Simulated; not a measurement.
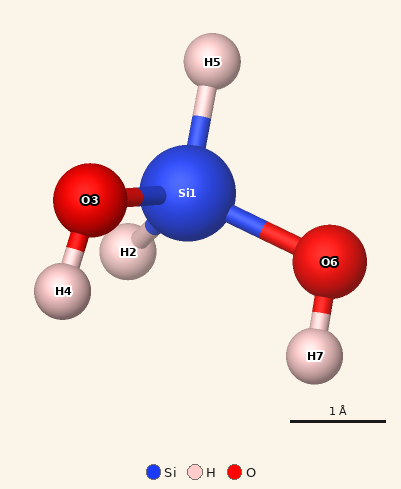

**Figure 1.** The structure as given in the input (ball-and-stick view, seen at a tilt; atoms are numbered from 1 in the order of the input). Bond lengths as drawn: H–O 1.00 Å, H–Si 1.43 to 1.44 Å and O–Si 1.69 Å.

**SiH4O2: molecular dynamics (part 1 of 2)**

- system: SiH4O2
- method: RKS BHLYP-D4/STO-3G

It belongs to a series of runs on one base structure; here: dynamics from the start. Figures and captions count atoms from 1; the log counts them from 0 in places.

The input
```yaml
crystal:
  periodic: [false, false, false]
  atoms:
    - { symbol: Si, position_ang: [-0.063784, 0.029013, -0.005219] }
    - { symbol: H, position_ang: [0.090749, 0.046572, 1.427359] }
    - { symbol: O, position_ang: [1.440866, -0.149688, -0.752808] }
    - { symbol: H, position_ang: [1.884727, -0.938741, -0.31909] }
    - { symbol: H, position_ang: [-0.610231, 1.259366, -0.484404] }
    - { symbol: O, position_ang: [-1.145978, -1.185715, -0.461157] }
    - { symbol: H, position_ang: [-0.836449, -2.028906, -0.012882] }
basis:
  gaussian: { orbitals: STO-3G }
hamiltonian:
  xc: { name: BHLYP }
  dispersion: d4
md:
  timestep: 0.5
  n_steps: 100
  ensemble: nve
  temperature: 100.0
  initial_velocities: maxwell_boltzmann
  seed: 533112
```

Run as:
```bash
dft run input.yaml --threads 1 --pin off --max-ram 2048MiB --backend cpu --events-out ev --progress --plain --runs-dir out
```

Output
```
Engine: dft, x86_64-unknown-linux-gnu
Functional definition: BHLYP
  parameter a = 0.5
  exchange = (1 - a)*b88_x + a*exact_x
  correlation = lyp_c
319 factors; integrals over basis functions are off by at most 7.2e-6 eV
mean field evaluation 1: about -11883.9218 eV, gradient 2.9e1 eV
mean field evaluation 2: about -11885.7253 eV, gradient 1.9e1 eV
mean field evaluation 4: about -11886.8088 eV, gradient 1.3e-1 eV
mean field evaluation 8: about -11886.8327 eV, gradient 5.7e-4 eV
mean field -11886.83269177 eV, -436.8330442381 hartree, gradient 2.2e-5 eV, S^2 0.000000; 0 other end points of the search recorded, 0 dependent functions left out
the calculation of the forces begins
reference -11886.83279132 eV, -436.8330478963 hartree; 17, 17 occupied and 6, 6 virtual orbitals, 319 factors
md step     0: t =     0.00 fs  T =   100.0 K  F+E_penalty+E_count = -11886.94178244 eV  E_kin = 0.064630 eV  conserved = -11886.87715245 eV  (20 SCF iters)
these checks for a lower state are left out or cut short: starts, cluster_reference, orbital_swaps, neighbouring_geometries, increment
319 factors; integrals over basis functions are off by at most 7.1e-6 eV
mean field evaluation 16: about -11886.8286 eV, gradient 2.8e-5 eV
mean field -11886.82857023 eV, -436.8328927740 hartree, gradient 1.2e-5 eV, S^2 0.000000; 0 other end points of the search recorded, 0 dependent functions left out
the calculation of the forces begins
reference -11886.82866972 eV, -436.8328964302 hartree; 17, 17 occupied and 6, 6 virtual orbitals, 319 factors
md step     1: t =     0.50 fs  T =    93.9 K  F+E_penalty+E_count = -11886.93767324 eV  E_kin = 0.060686 eV  conserved = -11886.87698729 eV  (26 SCF iters)
[... from here on the SCF iterations and repeated set-up lines of each step are left out, up to the last step ...]
md step     2: t =     1.00 fs  T =    78.6 K  F+E_penalty+E_count = -11886.92748046 eV  E_kin = 0.050809 eV  conserved = -11886.87667184 eV  (19 SCF iters)
md step     3: t =     1.50 fs  T =    61.3 K  F+E_penalty+E_count = -11886.91600182 eV  E_kin = 0.039638 eV  conserved = -11886.87636356 eV  (20 SCF iters)
md step     4: t =     2.00 fs  T =    49.3 K  F+E_penalty+E_count = -11886.90802128 eV  E_kin = 0.031835 eV  conserved = -11886.87618610 eV  (19 SCF iters)
md step     5: t =     2.50 fs  T =    46.6 K  F+E_penalty+E_count = -11886.90632124 eV  E_kin = 0.030121 eV  conserved = -11886.87620025 eV  (20 SCF iters)
md step     6: t =     3.00 fs  T =    53.0 K  F+E_penalty+E_count = -11886.91068352 eV  E_kin = 0.034285 eV  conserved = -11886.87639806 eV  (20 SCF iters)
md step     7: t =     3.50 fs  T =    63.9 K  F+E_penalty+E_count = -11886.91802001 eV  E_kin = 0.041316 eV  conserved = -11886.87670374 eV  (20 SCF iters)
md step     8: t =     4.00 fs  T =    72.1 K  F+E_penalty+E_count = -11886.92361133 eV  E_kin = 0.046627 eV  conserved = -11886.87698387 eV  (25 SCF iters)
md step     9: t =     4.50 fs  T =    71.4 K  F+E_penalty+E_count = -11886.92323545 eV  E_kin = 0.046150 eV  conserved = -11886.87708564 eV  (27 SCF iters)
md step    10: t =     5.00 fs  T =    59.7 K  F+E_penalty+E_count = -11886.91551716 eV  E_kin = 0.038600 eV  conserved = -11886.87691720 eV  (27 SCF iters)
md step    11: t =     5.50 fs  T =    41.3 K  F+E_penalty+E_count = -11886.90323718 eV  E_kin = 0.026698 eV  conserved = -11886.87653940 eV  (27 SCF iters)
md step    12: t =     6.00 fs  T =    24.9 K  F+E_penalty+E_count = -11886.89228022 eV  E_kin = 0.016103 eV  conserved = -11886.87617755 eV  (20 SCF iters)
md step    13: t =     6.50 fs  T =    18.7 K  F+E_penalty+E_count = -11886.88818080 eV  E_kin = 0.012100 eV  conserved = -11886.87608088 eV  (19 SCF iters)
md step    14: t =     7.00 fs  T =    24.9 K  F+E_penalty+E_count = -11886.89241117 eV  E_kin = 0.016094 eV  conserved = -11886.87631738 eV  (20 SCF iters)
md step    15: t =     7.50 fs  T =    38.2 K  F+E_penalty+E_count = -11886.90137790 eV  E_kin = 0.024665 eV  conserved = -11886.87671307 eV  (20 SCF iters)
md step    16: t =     8.00 fs  T =    49.5 K  F+E_penalty+E_count = -11886.90899203 eV  E_kin = 0.031987 eV  conserved = -11886.87700486 eV  (26 SCF iters)
md step    17: t =     8.50 fs  T =    52.0 K  F+E_penalty+E_count = -11886.91062829 eV  E_kin = 0.033590 eV  conserved = -11886.87703809 eV  (20 SCF iters)
md step    18: t =     9.00 fs  T =    44.5 K  F+E_penalty+E_count = -11886.90556523 eV  E_kin = 0.028732 eV  conserved = -11886.87683336 eV  (26 SCF iters)
md step    19: t =     9.50 fs  T =    31.4 K  F+E_penalty+E_count = -11886.89679869 eV  E_kin = 0.020276 eV  conserved = -11886.87652311 eV  (20 SCF iters)
md step    20: t =    10.00 fs  T =    19.8 K  F+E_penalty+E_count = -11886.88906577 eV  E_kin = 0.012809 eV  conserved = -11886.87625704 eV  (20 SCF iters)
md step    21: t =    10.50 fs  T =    16.0 K  F+E_penalty+E_count = -11886.88649907 eV  E_kin = 0.010357 eV  conserved = -11886.87614208 eV  (20 SCF iters)
md step    22: t =    11.00 fs  T =    22.7 K  F+E_penalty+E_count = -11886.89089778 eV  E_kin = 0.014677 eV  conserved = -11886.87622091 eV  (20 SCF iters)
md step    23: t =    11.50 fs  T =    38.0 K  F+E_penalty+E_count = -11886.90102300 eV  E_kin = 0.024554 eV  conserved = -11886.87646878 eV  (20 SCF iters)
md step    24: t =    12.00 fs  T =    56.0 K  F+E_penalty+E_count = -11886.91300467 eV  E_kin = 0.036209 eV  conserved = -11886.87679559 eV  (27 SCF iters)
md step    25: t =    12.50 fs  T =    69.2 K  F+E_penalty+E_count = -11886.92180921 eV  E_kin = 0.044750 eV  conserved = -11886.87705944 eV  (27 SCF iters)
md step    26: t =    13.00 fs  T =    71.8 K  F+E_penalty+E_count = -11886.92349060 eV  E_kin = 0.046379 eV  conserved = -11886.87711201 eV  (26 SCF iters)
md step    27: t =    13.50 fs  T =    62.8 K  F+E_penalty+E_count = -11886.91744936 eV  E_kin = 0.040564 eV  conserved = -11886.87688528 eV  (26 SCF iters)
md step    28: t =    14.00 fs  T =    47.8 K  F+E_penalty+E_count = -11886.90735786 eV  E_kin = 0.030880 eV  conserved = -11886.87647746 eV  (27 SCF iters)
md step    29: t =    14.50 fs  T =    36.2 K  F+E_penalty+E_count = -11886.89954349 eV  E_kin = 0.023404 eV  conserved = -11886.87613908 eV  (20 SCF iters)
md step    30: t =    15.00 fs  T =    35.7 K  F+E_penalty+E_count = -11886.89917383 eV  E_kin = 0.023068 eV  conserved = -11886.87610549 eV  (19 SCF iters)
md step    31: t =    15.50 fs  T =    47.0 K  F+E_penalty+E_count = -11886.90676162 eV  E_kin = 0.030363 eV  conserved = -11886.87639877 eV  (19 SCF iters)
md step    32: t =    16.00 fs  T =    63.5 K  F+E_penalty+E_count = -11886.91783958 eV  E_kin = 0.041031 eV  conserved = -11886.87680824 eV  (20 SCF iters)
md step    33: t =    16.50 fs  T =    75.8 K  F+E_penalty+E_count = -11886.92608076 eV  E_kin = 0.049008 eV  conserved = -11886.87707227 eV  (26 SCF iters)
md step    34: t =    17.00 fs  T =    77.7 K  F+E_penalty+E_count = -11886.92725887 eV  E_kin = 0.050195 eV  conserved = -11886.87706435 eV  (26 SCF iters)
md step    35: t =    17.50 fs  T =    68.8 K  F+E_penalty+E_count = -11886.92128151 eV  E_kin = 0.044450 eV  conserved = -11886.87683157 eV  (20 SCF iters)
md step    36: t =    18.00 fs  T =    54.3 K  F+E_penalty+E_count = -11886.91159413 eV  E_kin = 0.035078 eV  conserved = -11886.87651653 eV  (20 SCF iters)
md step    37: t =    18.50 fs  T =    41.4 K  F+E_penalty+E_count = -11886.90302768 eV  E_kin = 0.026762 eV  conserved = -11886.87626521 eV  (19 SCF iters)
md step    38: t =    19.00 fs  T =    36.1 K  F+E_penalty+E_count = -11886.89949507 eV  E_kin = 0.023320 eV  conserved = -11886.87617471 eV  (19 SCF iters)
md step    39: t =    19.50 fs  T =    40.4 K  F+E_penalty+E_count = -11886.90241488 eV  E_kin = 0.026138 eV  conserved = -11886.87627643 eV  (19 SCF iters)
md step    40: t =    20.00 fs  T =    52.1 K  F+E_penalty+E_count = -11886.91019448 eV  E_kin = 0.033661 eV  conserved = -11886.87653362 eV  (19 SCF iters)
md step    41: t =    20.50 fs  T =    65.0 K  F+E_penalty+E_count = -11886.91883802 eV  E_kin = 0.041994 eV  conserved = -11886.87684393 eV  (25 SCF iters)
md step    42: t =    21.00 fs  T =    72.0 K  F+E_penalty+E_count = -11886.92360681 eV  E_kin = 0.046549 eV  conserved = -11886.87705822 eV  (25 SCF iters)
md step    43: t =    21.50 fs  T =    68.6 K  F+E_penalty+E_count = -11886.92136507 eV  E_kin = 0.044327 eV  conserved = -11886.87703773 eV  (25 SCF iters)
md step    44: t =    22.00 fs  T =    55.6 K  F+E_penalty+E_count = -11886.91266260 eV  E_kin = 0.035914 eV  conserved = -11886.87674895 eV  (26 SCF iters)
md step    45: t =    22.50 fs  T =    39.9 K  F+E_penalty+E_count = -11886.90210533 eV  E_kin = 0.025766 eV  conserved = -11886.87633893 eV  (26 SCF iters)
md step    46: t =    23.00 fs  T =    30.9 K  F+E_penalty+E_count = -11886.89601850 eV  E_kin = 0.019940 eV  conserved = -11886.87607858 eV  (19 SCF iters)
md step    47: t =    23.50 fs  T =    34.3 K  F+E_penalty+E_count = -11886.89836014 eV  E_kin = 0.022198 eV  conserved = -11886.87616223 eV  (20 SCF iters)
md step    48: t =    24.00 fs  T =    48.5 K  F+E_penalty+E_count = -11886.90785218 eV  E_kin = 0.031317 eV  conserved = -11886.87653470 eV  (20 SCF iters)
md step    49: t =    24.50 fs  T =    64.8 K  F+E_penalty+E_count = -11886.91879739 eV  E_kin = 0.041858 eV  conserved = -11886.87693901 eV  (19 SCF iters)
md step    50: t =    25.00 fs  T =    73.9 K  F+E_penalty+E_count = -11886.92490261 eV  E_kin = 0.047772 eV  conserved = -11886.87713055 eV  (27 SCF iters)
md step    51: t =    25.50 fs  T =    71.2 K  F+E_penalty+E_count = -11886.92302032 eV  E_kin = 0.045986 eV  conserved = -11886.87703466 eV  (26 SCF iters)
md step    52: t =    26.00 fs  T =    58.3 K  F+E_penalty+E_count = -11886.91441639 eV  E_kin = 0.037674 eV  conserved = -11886.87674200 eV  (20 SCF iters)
md step    53: t =    26.50 fs  T =    41.9 K  F+E_penalty+E_count = -11886.90349106 eV  E_kin = 0.027078 eV  conserved = -11886.87641262 eV  (19 SCF iters)
md step    54: t =    27.00 fs  T =    29.6 K  F+E_penalty+E_count = -11886.89532448 eV  E_kin = 0.019135 eV  conserved = -11886.87618905 eV  (20 SCF iters)
md step    55: t =    27.50 fs  T =    26.7 K  F+E_penalty+E_count = -11886.89340701 eV  E_kin = 0.017253 eV  conserved = -11886.87615401 eV  (19 SCF iters)
md step    56: t =    28.00 fs  T =    34.0 K  F+E_penalty+E_count = -11886.89828904 eV  E_kin = 0.021970 eV  conserved = -11886.87631897 eV  (20 SCF iters)
md step    57: t =    28.50 fs  T =    47.6 K  F+E_penalty+E_count = -11886.90739232 eV  E_kin = 0.030769 eV  conserved = -11886.87662334 eV  (19 SCF iters)
md step    58: t =    29.00 fs  T =    60.4 K  F+E_penalty+E_count = -11886.91600493 eV  E_kin = 0.039064 eV  conserved = -11886.87694093 eV  (26 SCF iters)
md step    59: t =    29.50 fs  T =    65.3 K  F+E_penalty+E_count = -11886.91930880 eV  E_kin = 0.042198 eV  conserved = -11886.87711043 eV  (25 SCF iters)
md step    60: t =    30.00 fs  T =    58.6 K  F+E_penalty+E_count = -11886.91488579 eV  E_kin = 0.037876 eV  conserved = -11886.87700948 eV  (25 SCF iters)
md step    61: t =    30.50 fs  T =    43.1 K  F+E_penalty+E_count = -11886.90451024 eV  E_kin = 0.027854 eV  conserved = -11886.87665633 eV  (26 SCF iters)
md step    62: t =    31.00 fs  T =    27.0 K  F+E_penalty+E_count = -11886.89373246 eV  E_kin = 0.017479 eV  conserved = -11886.87625349 eV  (20 SCF iters)
md step    63: t =    31.50 fs  T =    19.6 K  F+E_penalty+E_count = -11886.88873515 eV  E_kin = 0.012659 eV  conserved = -11886.87607652 eV  (20 SCF iters)
md step    64: t =    32.00 fs  T =    24.7 K  F+E_penalty+E_count = -11886.89221206 eV  E_kin = 0.015959 eV  conserved = -11886.87625285 eV  (20 SCF iters)
md step    65: t =    32.50 fs  T =    38.4 K  F+E_penalty+E_count = -11886.90148512 eV  E_kin = 0.024837 eV  conserved = -11886.87664828 eV  (19 SCF iters)
md step    66: t =    33.00 fs  T =    51.8 K  F+E_penalty+E_count = -11886.91048786 eV  E_kin = 0.033500 eV  conserved = -11886.87698760 eV  (20 SCF iters)
md step    67: t =    33.50 fs  T =    56.9 K  F+E_penalty+E_count = -11886.91388002 eV  E_kin = 0.036804 eV  conserved = -11886.87707552 eV  (26 SCF iters)
md step    68: t =    34.00 fs  T =    51.3 K  F+E_penalty+E_count = -11886.91008500 eV  E_kin = 0.033184 eV  conserved = -11886.87690106 eV  (26 SCF iters)
md step    69: t =    34.50 fs  T =    38.7 K  F+E_penalty+E_count = -11886.90159724 eV  E_kin = 0.025008 eV  conserved = -11886.87658901 eV  (20 SCF iters)
md step    70: t =    35.00 fs  T =    26.1 K  F+E_penalty+E_count = -11886.89314922 eV  E_kin = 0.016851 eV  conserved = -11886.87629821 eV  (20 SCF iters)
md step    71: t =    35.50 fs  T =    20.3 K  F+E_penalty+E_count = -11886.88924167 eV  E_kin = 0.013092 eV  conserved = -11886.87614951 eV  (19 SCF iters)
md step    72: t =    36.00 fs  T =    24.8 K  F+E_penalty+E_count = -11886.89219811 eV  E_kin = 0.016000 eV  conserved = -11886.87619779 eV  (19 SCF iters)
md step    73: t =    36.50 fs  T =    38.4 K  F+E_penalty+E_count = -11886.90126041 eV  E_kin = 0.024833 eV  conserved = -11886.87642719 eV  (20 SCF iters)
md step    74: t =    37.00 fs  T =    55.8 K  F+E_penalty+E_count = -11886.91284706 eV  E_kin = 0.036094 eV  conserved = -11886.87675317 eV  (19 SCF iters)
md step    75: t =    37.50 fs  T =    69.5 K  F+E_penalty+E_count = -11886.92193218 eV  E_kin = 0.044898 eV  conserved = -11886.87703454 eV  (26 SCF iters)
md step    76: t =    38.00 fs  T =    73.0 K  F+E_penalty+E_count = -11886.92429284 eV  E_kin = 0.047177 eV  conserved = -11886.87711593 eV  (26 SCF iters)
md step    77: t =    38.50 fs  T =    64.9 K  F+E_penalty+E_count = -11886.91888872 eV  E_kin = 0.041975 eV  conserved = -11886.87691367 eV  (27 SCF iters)
md step    78: t =    39.00 fs  T =    50.3 K  F+E_penalty+E_count = -11886.90903131 eV  E_kin = 0.032522 eV  conserved = -11886.87650903 eV  (26 SCF iters)
md step    79: t =    39.50 fs  T =    38.5 K  F+E_penalty+E_count = -11886.90101553 eV  E_kin = 0.024867 eV  conserved = -11886.87614880 eV  (20 SCF iters)
md step    80: t =    40.00 fs  T =    37.5 K  F+E_penalty+E_count = -11886.90034802 eV  E_kin = 0.024263 eV  conserved = -11886.87608518 eV  (19 SCF iters)
md step    81: t =    40.50 fs  T =    48.9 K  F+E_penalty+E_count = -11886.90799576 eV  E_kin = 0.031631 eV  conserved = -11886.87636460 eV  (20 SCF iters)
md step    82: t =    41.00 fs  T =    66.4 K  F+E_penalty+E_count = -11886.91970018 eV  E_kin = 0.042914 eV  conserved = -11886.87678624 eV  (19 SCF iters)
md step    83: t =    41.50 fs  T =    80.3 K  F+E_penalty+E_count = -11886.92894741 eV  E_kin = 0.051870 eV  conserved = -11886.87707789 eV  (27 SCF iters)
md step    84: t =    42.00 fs  T =    83.5 K  F+E_penalty+E_count = -11886.93107854 eV  E_kin = 0.053983 eV  conserved = -11886.87709540 eV  (26 SCF iters)
md step    85: t =    42.50 fs  T =    75.4 K  F+E_penalty+E_count = -11886.92558920 eV  E_kin = 0.048714 eV  conserved = -11886.87687482 eV  (27 SCF iters)
md step    86: t =    43.00 fs  T =    60.6 K  F+E_penalty+E_count = -11886.91571255 eV  E_kin = 0.039155 eV  conserved = -11886.87655723 eV  (20 SCF iters)
md step    87: t =    43.50 fs  T =    46.4 K  F+E_penalty+E_count = -11886.90630246 eV  E_kin = 0.030010 eV  conserved = -11886.87629251 eV  (19 SCF iters)
md step    88: t =    44.00 fs  T =    39.1 K  F+E_penalty+E_count = -11886.90147492 eV  E_kin = 0.025292 eV  conserved = -11886.87618299 eV  (19 SCF iters)
md step    89: t =    44.50 fs  T =    41.3 K  F+E_penalty+E_count = -11886.90294764 eV  E_kin = 0.026682 eV  conserved = -11886.87626516 eV  (19 SCF iters)
```

Run time: the BHLYP-D4/STO-3G dynamics run behind this (7 atoms in its input) took 46 s of wall time on one thread of AMD EPYC 9R45 (Zen 5), with a peak memory of 0.1 GiB. The host was shared, and the program was a development build.
